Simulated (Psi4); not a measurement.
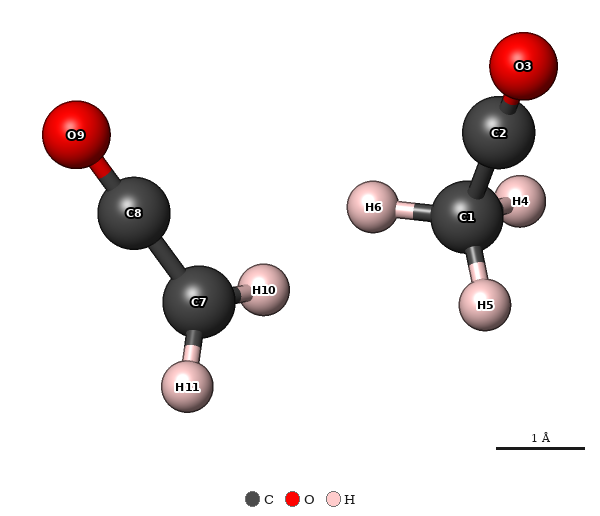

Fig. 1: The structure (ball-and-stick view, seen at a tilt; atoms are numbered from 1 in the order of the input).

**C4H5O2 (charge +1): interaction calculation (part 1 of 2)**

- system: C4H5O2, charge +1, SMILES CC#[O+].C=C=O
- method: SAPT0-D3BJ/cc-pVDZ, RHF (Psi4 1.11)

**Input (calc.py)**
```python
import psi4

psi4.set_memory('1600 MB')
psi4.set_num_threads(1)
psi4.core.set_output_file('output.dat', False)

m = psi4.geometry("""
1 1
C     -0.321620     0.308380    -0.192580
C      0.617680    -0.592620     0.370020
O      1.353880    -1.298020     0.810720
H     -0.073720     0.447080    -1.253180
H     -1.324120    -0.126020    -0.083480
H     -0.252120     1.261180     0.348520
--
0 1
C     -1.500920     1.701270     2.768810
C     -0.546820     2.028080     3.600090
O      0.297380     2.317270     4.335520
H     -1.291680     1.658870     1.710350
H     -2.485550     1.478030     3.151820
units angstrom
symmetry c1
no_reorient
no_com
""")

psi4.set_options({
    'basis': 'cc-pVDZ',
    'reference': 'rhf',
    'scf_type': 'df',
    'freeze_core': 'true',
    'diis': False,
    'df_scf_guess': False,
    'maxiter': 100,
})

e, wfn = psi4.energy("sapt0-d3bj", return_wfn=True)
print(f'sapt0-d3bj energy: {e:.10f} Eh')
for k, v in sorted(psi4.core.scalar_variables().items()):
    print(f'{k:45s} {v:18.10f}')
```

Launched with:
```bash
python calc.py
```

**Output**
```
=> Loading Basis Set <=

    Name: CC-PVDZ
    Role: ORBITAL
    Keyword: BASIS

   => Loading Basis Set <=

    Name: CC-PVDZ
    Role: ORBITAL
    Keyword: BASIS

  //>>>>>>>>>>>>>>>>>>>>>>>>>>>>>>>>>>>//
  //              Dimer HF             //
  //<<<<<<<<<<<<<<<<<<<<<<<<<<<<<<<<<<<//

   => Loading Basis Set <=

    Name: CC-PVDZ
    Role: ORBITAL
    Keyword: BASIS

         ---------------------------------------------------------
                                   SCF
                              RHF Reference
                        1 Threads,   1525 MiB Core
         ---------------------------------------------------------

  ==> Geometry <==

    Molecular point group: c1
    Full point group: C1

    Geometry (in Angstrom), charge = 1, multiplicity = 1:

       Center              X                  Y                   Z               Mass
    ------------   -----------------  -----------------  -----------------  -----------------
         C           -0.321620000000     0.308380000000    -0.192580000000    12.000000000000
         C            0.617680000000    -0.592620000000     0.370020000000    12.000000000000
         O            1.353880000000    -1.298020000000     0.810720000000    15.994914619570
         H           -0.073720000000     0.447080000000    -1.253180000000     1.007825032230
         H           -1.324120000000    -0.126020000000    -0.083480000000     1.007825032230
         H           -0.252120000000     1.261180000000     0.348520000000     1.007825032230
         C           -1.500920000000     1.701270000000     2.768810000000    12.000000000000
         C           -0.546820000000     2.028080000000     3.600090000000    12.000000000000
         O            0.297380000000     2.317270000000     4.335520000000    15.994914619570
         H           -1.291680000000     1.658870000000     1.710350000000     1.007825032230
         H           -2.485550000000     1.478030000000     3.151820000000     1.007825032230

  Running in c1 symmetry.

  Rotational constants: A =      0.14452  B =      0.02222  C =      0.01989 [cm^-1]
  Rotational constants: A =   4332.65200  B =    666.12334  C =    596.27622 [MHz]
  Nuclear repulsion =  184.713028795124870

  Charge       = 1
  Multiplicity = 1
  Electrons    = 44
  Nalpha       = 22
  Nbeta        = 22

  ==> Algorithm <==

  SCF Algorithm Type is DF.
  DIIS disabled.
  MOM disabled.
  Fractional occupation disabled.
  Guess Type is SAD.
  Energy threshold   = 1.00e-08
  Density threshold  = 1.00e-08
  Integral threshold = 1.00e-12

  ==> Primary Basis <==

  Basis Set: CC-PVDZ
    Blend: CC-PVDZ
    Number of shells: 51
    Number of basis functions: 109
    Number of Cartesian functions: 115
    Spherical Harmonics?: true
    Max angular momentum: 2

   => Loading Basis Set <=

    Name: (CC-PVDZ AUX)
    Role: JKFIT
    Keyword: DF_BASIS_SCF

  ==> Integral Setup <==

  DFHelper Memory: AOs need 0.048 GiB; user supplied 1.118 GiB.
  SCF_SUBTYPE=INCORE selected. In-core MEM_DF algorithm will be used.
  Using in-core AOs.

  ==> MemDFJK: Density-Fitted J/K Matrices <==

    J tasked:                   Yes
    K tasked:                   Yes
    wK tasked:                   No
    Memory [MiB]:              1144
    Algorithm:                 Core
    Schwarz Cutoff:           1E-12
    Mask sparsity (%):       7.2721
    Fitting Condition:        1E-10

   => Auxiliary Basis Set <=

  Basis Set: (CC-PVDZ AUX)
    Blend: CC-PVDZ-JKFIT
    Number of shells: 189
    Number of basis functions: 535
    Number of Cartesian functions: 611
    Spherical Harmonics?: true
    Max angular momentum: 3

  Minimum eigenvalue in the overlap matrix is 2.8377630577E-03.
  Reciprocal condition number of the overlap matrix is 5.4453410895E-04.
    Using symmetric orthogonalization.

  ==> Pre-Iterations <==

  SCF Guess: Superposition of Atomic Densities via on-the-fly atomic UHF (no occupation information).

   -------------------------
    Irrep   Nso     Nmo
   -------------------------
     A        109     109
   -------------------------
    Total     109     109
   -------------------------

  ==> Iterations <==

                           Total Energy        Delta E     RMS |[F,P]|

   @DF-RHF iter SAD:  -302.70848715535078   -3.02708e+02   0.00000e+00
   @DF-RHF iter   1:  -303.64025727350338   -9.31770e-01   5.13328e-03 ADIIS
   @DF-RHF iter   2:  -303.74922406799635   -1.08967e-01   3.44822e-03 ADIIS
   @DF-RHF iter   3:  -303.77036306690491   -2.11390e-02   2.86343e-03 ADIIS
   @DF-RHF iter   4:  -303.80368530686337   -3.33222e-02   6.23411e-04 ADIIS
   @DF-RHF iter   5:  -303.80437903012489   -6.93723e-04   5.48110e-04 ADIIS
   @DF-RHF iter   6:  -303.80568806482427   -1.30903e-03   6.01299e-05
   @DF-RHF iter   7:  -303.80573820538405   -5.01406e-05   3.92904e-05
   @DF-RHF iter   8:  -303.80575225476321   -1.40494e-05   2.86289e-05
   @DF-RHF iter   9:  -303.80575696247450   -4.70771e-06   2.49706e-05
[... 75 lines of further cycles ...]
   @DF-RHF iter  85:  -303.80576150184373    3.41061e-13   2.13682e-08
   @DF-RHF iter  86:  -303.80576150184487   -1.13687e-12   1.95121e-08
   @DF-RHF iter  87:  -303.80576150184453    3.41061e-13   1.78172e-08
   @DF-RHF iter  88:  -303.80576150184487   -3.41061e-13   1.62696e-08
   @DF-RHF iter  89:  -303.80576150184504   -1.70530e-13   1.48563e-08
   @DF-RHF iter  90:  -303.80576150184459    4.54747e-13   1.35659e-08
   @DF-RHF iter  91:  -303.80576150184578   -1.19371e-12   1.23875e-08
   @DF-RHF iter  92:  -303.80576150184493    8.52651e-13   1.13115e-08
   @DF-RHF iter  93:  -303.80576150184532   -3.97904e-13   1.03290e-08
   @DF-RHF iter  94:  -303.80576150184663   -1.30740e-12   9.43179e-09
  Energy and wave function converged.

  ==> Post-Iterations <==

    Orbital Energies [Eh]
    ---------------------

    Doubly Occupied:

       1A    -20.976632     2A    -20.762070     3A    -11.718914
       4A    -11.547641     5A    -11.520296     6A    -11.377813
       7A     -1.828833     8A     -1.605590     9A     -1.352742
      10A     -1.188890    11A     -1.069710    12A     -0.962419
      13A     -0.954898    14A     -0.953991    15A     -0.886295
      16A     -0.851520    17A     -0.844062    18A     -0.807652
      19A     -0.783966    20A     -0.767267    21A     -0.686720
      22A     -0.495493

    Virtual:

      23A     -0.132388    24A     -0.130965    25A     -0.041258
      26A      0.003593    27A      0.033690    28A      0.040227
      29A      0.076417    30A      0.098023    31A      0.100115
      32A      0.149198    33A      0.187245    34A      0.240992
      35A      0.311706    36A      0.371444    37A      0.388764
      38A      0.413101    39A      0.425912    40A      0.496172
      41A      0.533176    42A      0.546803    43A      0.550787
      44A      0.566561    45A      0.581020    46A      0.621688
      47A      0.641113    48A      0.686831    49A      0.703202
      50A      0.735546    51A      0.783328    52A      0.797140
      53A      0.851470    54A      0.885116    55A      0.911260
      56A      0.949666    57A      1.009397    58A      1.013149
      59A      1.014657    60A      1.027686    61A      1.039851
      62A      1.047247    63A      1.078640    64A      1.151937
      65A      1.181676    66A      1.201128    67A      1.224510
      68A      1.240617    69A      1.250267    70A      1.296766
      71A      1.381661    72A      1.450938    73A      1.453856
      74A      1.554776    75A      1.586436    76A      1.630398
      77A      1.664810    78A      1.676460    79A      1.691788
      80A      1.760958    81A      1.877225    82A      1.899374
      83A      1.908564    84A      1.922556    85A      1.942057
      86A      2.035458    87A      2.056423    88A      2.077849
      89A      2.206641    90A      2.223343    91A      2.248878
      92A      2.404440    93A      2.473081    94A      2.506992
      95A      2.520298    96A      2.679851    97A      2.682719
      98A      2.737774    99A      2.801937   100A      2.851150
     101A      2.865609   102A      2.882989   103A      3.079984
     104A      3.354516   105A      3.356111   106A      3.482435
     107A      3.645642   108A      3.649542   109A      3.777602

    Final Occupation by Irrep:
              A
    DOCC [    22 ]
    NA   [    22 ]
    NB   [    22 ]

  @DF-RHF Final Energy:  -303.80576150184663

   => Energetics <=

    Nuclear Repulsion Energy =            184.7130287951248704
    One-Electron Energy =                -769.1507535969951732
    Two-Electron Energy =                 280.6319633000236990
    Total Energy =                       -303.8057615018466322

Computation Completed

Properties will be evaluated at   0.000000,   0.000000,   0.000000 [a0]

Properties computed using the SCF density matrix

 Multipole Moments:

 ------------------------------------------------------------------------------------
     Multipole            Electronic (a.u.)      Nuclear  (a.u.)        Total (a.u.)
 ------------------------------------------------------------------------------------

 L = 1.  Multiply by 2.5417464519 to convert [e a0] to [Debye]
 Dipole X            :          4.8445283           -5.1536422           -0.3091138
 Dipole Y            :        -63.5382698           63.3885952           -0.1496746
 Dipole Z            :       -159.3159382          159.3454675            0.0295292
 Magnitude           :                                                    0.3447112

 ------------------------------------------------------------------------------------

	total time  =          6 seconds =       0.10 minutes

  //>>>>>>>>>>>>>>>>>>>>>>>>>>>>>>>>>>>//
  //            Monomer A HF           //
  //<<<<<<<<<<<<<<<<<<<<<<<<<<<<<<<<<<<//

  ==> Geometry <==

    Molecular point group: c1
    Full point group: C1

    Geometry (in Angstrom), charge = 1, multiplicity = 1:

       Center              X                  Y                   Z               Mass
    ------------   -----------------  -----------------  -----------------  -----------------
         C           -0.321620000000     0.308380000000    -0.192580000000    12.000000000000
         C            0.617680000000    -0.592620000000     0.370020000000    12.000000000000
         O            1.353880000000    -1.298020000000     0.810720000000    15.994914619570
         H           -0.073720000000     0.447080000000    -1.253180000000     1.007825032230
         H           -1.324120000000    -0.126020000000    -0.083480000000     1.007825032230
         H           -0.252120000000     1.261180000000     0.348520000000     1.007825032230
      Gh(C)          -1.500920000000     1.701270000000     2.768810000000    12.000000000000
      Gh(C)          -0.546820000000     2.028080000000     3.600090000000    12.000000000000
      Gh(O)           0.297380000000     2.317270000000     4.335520000000    15.994914619570
      Gh(H)          -1.291680000000     1.658870000000     1.710350000000     1.007825032230
      Gh(H)          -2.485550000000     1.478030000000     3.151820000000     1.007825032230

  Running in c1 symmetry.

  Rotational constants: A =      0.14452  B =      0.02222  C =      0.01989 [cm^-1]
  Rotational constants: A =   4332.65200  B =    666.12334  C =    596.27622 [MHz]
  Nuclear repulsion =   64.708135160100085

  Charge       = 1
  Multiplicity = 1
  Electrons    = 22
  Nalpha       = 11
  Nbeta        = 11

  ==> Iterations <==

                           Total Energy        Delta E     RMS |[F,P]|

   @DF-RHF iter SAD:  -151.69069016245334   -1.51691e+02   0.00000e+00
   @DF-RHF iter   1:  -151.98761068054512   -2.96921e-01   3.67743e-03 ADIIS
   @DF-RHF iter   2:  -152.04114495027105   -5.35343e-02   2.65166e-03 ADIIS
   @DF-RHF iter   3:  -152.05325627226676   -1.21113e-02   2.22144e-03 ADIIS
   @DF-RHF iter   4:  -152.07354304165344   -2.02868e-02   4.37888e-04 ADIIS
   @DF-RHF iter   5:  -152.07389283422697   -3.49793e-04   3.79910e-04 ADIIS
   @DF-RHF iter   6:  -152.07451423713465   -6.21403e-04   4.05096e-05
   @DF-RHF iter   7:  -152.07453332814811   -1.90910e-05   2.52144e-05
   @DF-RHF iter   8:  -152.07453697506034   -3.64691e-06   1.84304e-05
   @DF-RHF iter   9:  -152.07453782175440   -8.46694e-07   1.65941e-05
[... 69 lines of further cycles ...]
   @DF-RHF iter  79:  -152.07453906116444   -5.68434e-13   2.25222e-08
   @DF-RHF iter  80:  -152.07453906116532   -8.81073e-13   2.05032e-08
   @DF-RHF iter  81:  -152.07453906116538   -5.68434e-14   1.86652e-08
   @DF-RHF iter  82:  -152.07453906116618   -7.95808e-13   1.69920e-08
   @DF-RHF iter  83:  -152.07453906116640   -2.27374e-13   1.54688e-08
   @DF-RHF iter  84:  -152.07453906116592    4.83169e-13   1.40821e-08
   @DF-RHF iter  85:  -152.07453906116655   -6.25278e-13   1.28197e-08
   @DF-RHF iter  86:  -152.07453906116652    2.84217e-14   1.16705e-08
   @DF-RHF iter  87:  -152.07453906116623    2.84217e-13   1.06244e-08
   @DF-RHF iter  88:  -152.07453906116694   -7.10543e-13   9.67195e-09
  Energy and wave function converged.

  ==> Post-Iterations <==

    Final Occupation by Irrep:
              A
    DOCC [    11 ]
    NA   [    11 ]
    NB   [    11 ]

  @DF-RHF Final Energy:  -152.07453906116694

   => Energetics <=

    Nuclear Repulsion Energy =             64.7081351601000847
    One-Electron Energy =                -327.4456460482177249
    Two-Electron Energy =                 110.6629718269507094
    Total Energy =                       -152.0745390611669450

Computation Completed

Properties will be evaluated at   0.000000,   0.000000,   0.000000 [a0]

Properties computed using the SCF density matrix

 Multipole Moments:

 ------------------------------------------------------------------------------------
     Multipole            Electronic (a.u.)      Nuclear  (a.u.)        Total (a.u.)
 ------------------------------------------------------------------------------------

 L = 1.  Multiply by 2.5417464519 to convert [e a0] to [Debye]
 Dipole X            :        -20.5825349           20.7065606            0.1240258
 Dipole Y            :         19.7383722          -19.8560327           -0.1176605
 Dipole Z            :        -12.3242869           12.4008742            0.0765872
 Magnitude           :                                                    0.1873286

 ------------------------------------------------------------------------------------

	total time  =          4 seconds =       0.07 minutes

  //>>>>>>>>>>>>>>>>>>>>>>>>>>>>>>>>>>>//
  //            Monomer B HF           //
  //<<<<<<<<<<<<<<<<<<<<<<<<<<<<<<<<<<<//

  ==> Geometry <==

    Molecular point group: c1
    Full point group: C1

    Geometry (in Angstrom), charge = 0, multiplicity = 1:
```

The Psi4 run behind this (11 atoms in its input) took 17 s on one thread of AMD EPYC 7B13 (Zen 3). The host was shared with other jobs.
